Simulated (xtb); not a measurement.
# Calculation of the molecule and its ions of C3H7AlO

The run: calculation of the molecule and its ions of C3H7AlO. Method and program: GFN2-xTB, GBSA solvent methanol (xtb 6.7.1).

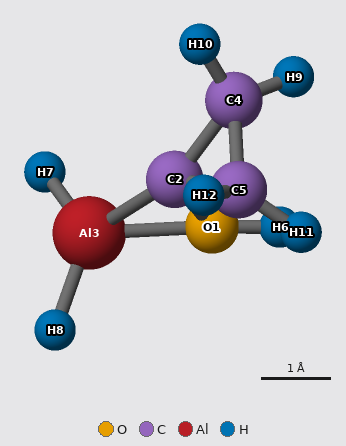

*The structure (ball-and-stick view, seen at a tilt; atoms are numbered from 1 in the order of the input). Sticks mark near contacts.*

Bond lengths as drawn: Al–C 1.99 Å, Al–H 1.52 to 1.54 Å, Al–O 1.79 Å, C–C 1.51 to 1.55 Å, C–H 1.07 to 1.11 Å, C–O 1.49 Å and H–O 0.99 Å.

### The input (in.coord)
```
$coord angs
    -0.9999770    -0.2927010     0.7293140  O
     0.2394280    -0.1927780    -0.0892690  C
    -0.1507890    -1.8623510     0.9143650  Al
     0.8140050     1.2013110    -0.1203900  C
     0.0479280     0.7146120    -1.3283220  C
    -1.5627910     0.5218750     0.7426670  H
     0.5036590    -2.1258350     2.2857670  H
    -0.8763230    -2.9685710     0.1670940  H
     0.4025380     2.0105010     0.5141380  H
     1.8747980     1.2881860    -0.2232510  H
    -0.9628970     1.1385300    -1.4976000  H
     0.6027850     0.4112700    -2.2449220  H
$end
```

### File xtb.inp
```
$chrg 0
$spin 0
$scc
   temp=50
$end
```

Machine: 1 thread of AMD EPYC (Zen 5), 176 GiB of memory available, shared host.

Run as:
```bash
xtb in.coord --molden --dipole --gfn 2 --input xtb.inp --gbsa methanol --vip > xtb.out 2> xtb.err
```

### Log
```
* xtb version 6.7.1
   ID    Z sym.   atoms
    1    8 O      1
    2    6 C      2, 4, 5
    3   13 Al     3
    4    1 H      6-12

           -------------------------------------------------
          |                Calculation Setup                |
           -------------------------------------------------

          program call               : xtb in.coord --molden --dipole --gfn 2 --input xtb.inp --gbsa methanol --vip
          coordinate file            : in.coord
          omp threads                :                     1

           -------------------------------------------------
          |                 G F N 2 - x T B                 |
           -------------------------------------------------

      * Hamiltonian:
        H0-scaling (s, p, d)           1.850000    2.230000    2.230000
        zeta-weighting                 0.500000
      * Dispersion:
        s8                             2.700000
        a1                             0.520000
        a2                             5.000000
        s9                             5.000000
      * Repulsion:
        kExp                           1.500000    1.000000
        rExp                           1.000000
      * Coulomb:
        alpha                          2.000000
        third order                    shell-resolved
        anisotropic                    true
        a3                             3.000000
        a5                             4.000000
        cn-shift                       1.200000
        cn-exp                         4.000000
        max-rad                        5.000000

      * Solvation model:               GBSA
        Solvent                        methanol
        Parameter file                 internal GFN2-xTB/GBSA
        Dielectric constant                3.2700E+01
        Reference state                gsolv [1 M gas/solution]
        Free energy shift                  3.3569E-03 Eh       2.1065E+00 kcal/mol
        Temperature                        2.9815E+02 K
        Density                            7.9200E-01 kg/L
        Solvent mass                       3.2040E+01 g/mol
        Interaction kernel             Still
        Born radius scaling (c1)           1.6087E+00
        Born radii integrator          GBOBC
        Born offset                        5.6550E-04 a0       1.0686E-03 AA
        H-bond correction              true
        Ion screening                  false
        Surface tension                    1.0000E-05 Eh       1.5569E+01 dyn/cm
        Grid points                               230 per atom

          ...................................................
          :                      SETUP                      :
          :.................................................:
          :  # basis functions                  33          :
          :  # atomic orbitals                  32          :
          :  # shells                           18          :
          :  # electrons                        28          :
          :  max. iterations                   250          :
          :  Hamiltonian                  GFN2-xTB          :
          :  restarted?                      false          :
          :  GBSA solvation                   true          :
          :  PC potential                    false          :
          :  electronic temp.           50.0000000     K    :
          :  accuracy                    1.0000000          :
          :  -> integral cutoff          0.2500000E+02      :
          :  -> integral neglect         0.1000000E-07      :
          :  -> SCF convergence          0.1000000E-05 Eh   :
          :  -> wf. convergence          0.1000000E-03 e    :
          :  Broyden damping             0.4000000          :
          :  net charge                          0          :
          :  unpaired electrons                  0          :
          ...................................................

 iter      E             dE          RMSdq      gap      omega  full diag
   1    -15.2090851 -0.152091E+02  0.106E+01    4.39       0.0  T
   2    -15.2469042 -0.378191E-01  0.678E+00    4.83       1.0  T
   3    -15.2486981 -0.179393E-02  0.219E+00    4.80       1.0  T
   4    -15.2587369 -0.100388E-01  0.895E-01    5.31       1.0  T
   5    -15.2599638 -0.122690E-02  0.418E-01    5.36       1.0  T
   6    -15.2604211 -0.457274E-03  0.142E-01    5.33       1.0  T
   7    -15.2604353 -0.142662E-04  0.698E-02    5.29       1.0  T
   8    -15.2604309  0.441241E-05  0.659E-02    5.32       1.0  T
   9    -15.2604453 -0.143893E-04  0.227E-02    5.31       1.3  T
  10    -15.2604470 -0.165047E-05  0.370E-03    5.30       7.8  T
  11    -15.2604470 -0.163495E-07  0.241E-03    5.31      12.0  T
  12    -15.2604470 -0.510576E-08  0.102E-03    5.30      28.2  T
  13    -15.2604470 -0.320980E-08  0.204E-04    5.30     141.4  T
  14    -15.2604470 -0.237096E-09  0.924E-05    5.31     312.6  T

   *** convergence criteria satisfied after 14 iterations ***

         #    Occupation            Energy/Eh            Energy/eV
      -------------------------------------------------------------
         1        2.0000           -0.7247246             -19.7208
       ...           ...                  ...                  ...
         8        2.0000           -0.4958842             -13.4937
         9        2.0000           -0.4881197             -13.2824
        10        2.0000           -0.4467597             -12.1570
        11        2.0000           -0.4420465             -12.0287
        12        2.0000           -0.4114183             -11.1953
        13        2.0000           -0.3998382             -10.8802
        14        2.0000           -0.3825872             -10.4107 (HOMO)
        15                         -0.1876312              -5.1057 (LUMO)
        16                         -0.1791692              -4.8754
        17                         -0.1571279              -4.2757
        18                         -0.1429521              -3.8899
        19                         -0.0662876              -1.8038
       ...                                ...                  ...
        32                          1.0875866              29.5947
      -------------------------------------------------------------
                  HL-Gap            0.1949560 Eh            5.3050 eV
             Fermi-level           -0.2851092 Eh           -7.7582 eV

 SCC (total)                   0 d,  0 h,  0 min,  0.005 sec
 SCC setup                      ...        0 min,  0.000 sec (  4.823%)
 Dispersion                     ...        0 min,  0.000 sec (  1.298%)
 classical contributions        ...        0 min,  0.000 sec (  0.306%)
 integral evaluation            ...        0 min,  0.001 sec ( 12.661%)
 iterations                     ...        0 min,  0.002 sec ( 54.441%)
 molecular gradient             ...        0 min,  0.001 sec ( 25.000%)
 printout                       ...        0 min,  0.000 sec (  1.275%)

         :::::::::::::::::::::::::::::::::::::::::::::::::::::
         ::                     SUMMARY                     ::
         :::::::::::::::::::::::::::::::::::::::::::::::::::::
         :: total energy             -15.108555268712 Eh    ::
         :: total w/o Gsasa/hb       -15.098518848313 Eh    ::
         :: gradient norm              0.056956664275 Eh/a0 ::
         :: HOMO-LUMO gap              5.305022656664 eV    ::
         ::.................................................::
         :: SCC energy               -15.260439173966 Eh    ::
         :: -> isotropic ES            0.046797820085 Eh    ::
         :: -> anisotropic ES          0.011088673106 Eh    ::
         :: -> anisotropic XC          0.002009943358 Eh    ::
         :: -> dispersion             -0.006485403910 Eh    ::
         :: -> Gsolv                  -0.015320624550 Eh    ::
         ::    -> Gelec               -0.005284204151 Eh    ::
         ::    -> Gsasa               -0.008476871257 Eh    ::
         ::    -> Ghb                 -0.004916478664 Eh    ::
         ::    -> Gshift               0.003356929523 Eh    ::
         :: repulsion energy           0.151883905254 Eh    ::
         :: add. restraining           0.000000000000 Eh    ::
         :: total charge               0.000000000000 e     ::
         :::::::::::::::::::::::::::::::::::::::::::::::::::::

           -------------------------------------------------
          |        vertical delta SCC IP calculation        |
           -------------------------------------------------

 iter      E             dE          RMSdq      gap      omega  full diag
   1    -14.7904486 -0.147904E+02  0.308E+00    5.31       0.0  T
   2    -14.7631881  0.272605E-01  0.385E+00    5.39       1.0  T
   3    -14.8282367 -0.650486E-01  0.228E+00    5.31       1.0  T
   4    -14.8342361 -0.599941E-02  0.156E+00    5.40       1.0  T
   5    -14.8351572 -0.921102E-03  0.208E+00    5.40       1.0  T
   6    -14.8356338 -0.476615E-03  0.111E+00    5.43       1.0  T
   7    -14.8323696  0.326427E-02  0.181E+00    5.44       1.0  T
   8    -14.8321801  0.189471E-03  0.156E+00    5.42       1.0  T
   9    -14.8136162  0.185639E-01  0.294E+00    5.48       1.0  T
  10    -14.8412658 -0.276496E-01  0.321E-01    5.48       1.0  T
  11    -14.8347160  0.654983E-02  0.138E+00    5.49       1.0  T
  12    -14.8398468 -0.513083E-02  0.678E-01    5.48       1.0  T
  13    -14.8414533 -0.160650E-02  0.159E-01    5.48       1.0  T
  14    -14.8415315 -0.782216E-04  0.465E-02    5.48       1.0  T
  15    -14.8415388 -0.724151E-05  0.156E-02    5.48       1.8  T
  16    -14.8415389 -0.157803E-06  0.144E-02    5.48       2.0  T
  17    -14.8415396 -0.734311E-06  0.292E-03    5.48       9.9  T
  18    -14.8415397 -0.252303E-07  0.662E-04    5.48      43.6  T
  19    -14.8415397  0.273504E-08  0.111E-03    5.48      26.0  T
  20    -14.8415397 -0.359229E-08  0.482E-04    5.48      59.9  T
     SCC iter.                  ...        0 min,  0.003 sec
     gradient                   ...        0 min,  0.001 sec
------------------------------------------------------------------------
empirical IP shift (eV):    4.8455
delta SCC IP (eV):    6.5535
------------------------------------------------------------------------
           -------------------------------------------------
          |                Property Printout                |
           -------------------------------------------------

    * Orbital Energies and Occupations

         #    Occupation            Energy/Eh            Energy/eV
      -------------------------------------------------------------
         1        2.0000           -0.7721886             -21.0123
         2        2.0000           -0.7056904             -19.2028
         3        2.0000           -0.6762643             -18.4021
         4        2.0000           -0.6262608             -17.0414
         5        2.0000           -0.6159328             -16.7604
         6        2.0000           -0.5762322             -15.6801
         7        2.0000           -0.5735267             -15.6065
         8        2.0000           -0.5398813             -14.6909
         9        2.0000           -0.5327946             -14.4981
        10        2.0000           -0.4949188             -13.4674
        11        2.0000           -0.4824858             -13.1291
        12        2.0000           -0.4613416             -12.5537
        13        1.7062           -0.4474623             -12.1761
        14        1.2938           -0.4471846             -12.1685 (HOMO)
        15                         -0.2456619              -6.6848 (LUMO)
        16                         -0.2267546              -6.1703
        17                         -0.2127515              -5.7893
        18                         -0.2065964              -5.6218
        19                         -0.1251522              -3.4056
        20                         -0.0912851              -2.4840
        21                         -0.0847398              -2.3059
        22                          0.0059736               0.1626
        23                          0.0550980               1.4993
        24                          0.0787294               2.1423
        25                          0.1478444               4.0231
       ...                                ...                  ...
        32                          1.0358285              28.1863
      -------------------------------------------------------------
                  HL-Gap            0.2015227 Eh            5.4837 eV
             Fermi-level           -0.3968733 Eh          -10.7995 eV

     #   Z          covCN         q      C6AA      α(0)
     1   8 O        2.370    -0.274    18.506     5.810
     2   6 C        3.624     0.078    19.693     6.396
     3  13 Al       3.337     0.421    92.221    19.569
     4   6 C        3.801    -0.065    21.741     6.639
     5   6 C        3.792    -0.058    21.622     6.622
     6   1 H        0.801     0.422     0.446     1.050
     7   1 H        0.882    -0.013     3.310     2.848
     8   1 H        0.886     0.001     3.043     2.730
     9   1 H        0.922     0.119     1.618     1.989
    10   1 H        0.927     0.127     1.554     1.949
    11   1 H        0.922     0.119     1.620     1.990
    12   1 H        0.921     0.121     1.608     1.983

 Mol. C6AA /au·bohr⁶  :       1327.508580
 Mol. C8AA /au·bohr⁸  :      46562.390887
 Mol. α(0) /au        :         59.575146

Wiberg/Mayer (AO) data.
largest (>0.10) Wiberg bond orders for each atom

 ---------------------------------------------------------------------------
     #   Z sym  total        # sym  WBO       # sym  WBO       # sym  WBO
 ---------------------------------------------------------------------------
     1   8 O    2.499 --     2 C    0.845     3 Al   0.793     6 H    0.772
     2   6 C    3.476 --     4 C    1.019     5 C    0.958     1 O    0.845
                             3 Al   0.594
     3  13 Al   3.065 --     1 O    0.793     7 H    0.782     8 H    0.769
                             2 C    0.594
     4   6 C    3.879 --     2 C    1.019     9 H    0.952    10 H    0.940
                             5 C    0.890
     5   6 C    3.848 --     2 C    0.958    11 H    0.958    12 H    0.956
                             4 C    0.890
     6   1 H    0.815 --     1 O    0.772
     7   1 H    0.835 --     3 Al   0.782
     8   1 H    0.836 --     3 Al   0.769
     9   1 H    0.983 --     4 C    0.952
    10   1 H    0.975 --     4 C    0.940
    11   1 H    0.985 --     5 C    0.958
    12   1 H    0.983 --     5 C    0.956
 ---------------------------------------------------------------------------

Topologies differ in total number of bonds
Writing topology from bond orders to xtbtopo.mol

MOs/occ written to file <molden.input>

molecular dipole:
                 x           y           z       tot (Debye)
 q only:       -0.470      -0.007       0.245
   full:       -0.633       0.068       0.357       1.855
molecular quadrupole (traceless):
                xx          xy          yy          xz          yz          zz
 q only:       -1.321      -0.285       3.532      -2.010      -3.178      -2.211
  q+dip:       -1.407      -1.348       4.127      -1.633      -2.795      -2.720
   full:        0.338      -2.402       3.657      -4.041      -2.864      -3.995

           -------------------------------------------------
          | TOTAL ENERGY              -14.689647964683 Eh   |
          | GRADIENT NORM               0.081514600920 Eh/α |
          | HOMO-LUMO GAP               5.483711821451 eV   |
           -------------------------------------------------

------------------------------------------------------------------------
------------------------------------------------------------------------
 total:
 *  cpu-time:     0 d,  0 h,  0 min,  0.017 sec
 * ratio c/w:     1.000 speedup
 SCF:
 *  cpu-time:     0 d,  0 h,  0 min,  0.010 sec
 * ratio c/w:     1.000 speedup
```

### Standard error
```
normal termination of xtb
```

### Results in brief

| quantity | value |
| --- | --- |
| outcome | converged |
| electrons treated | 28 |
| total energy | −15.108555 hartree |
| dispersion energy | −0.006485 hartree |
| solvation energy | −0.015321 hartree |
| basis functions | 33 |
| peak memory | 0.076 GiB |

### Remarks

Settings chosen away from the usual ones: method = gfn2-xtb; task = vip; x = {"etemp": 50}; geo = {"prev": 1, "rattle": 0.03}; partner = rattled; sm = GBSA; solvent = methanol.
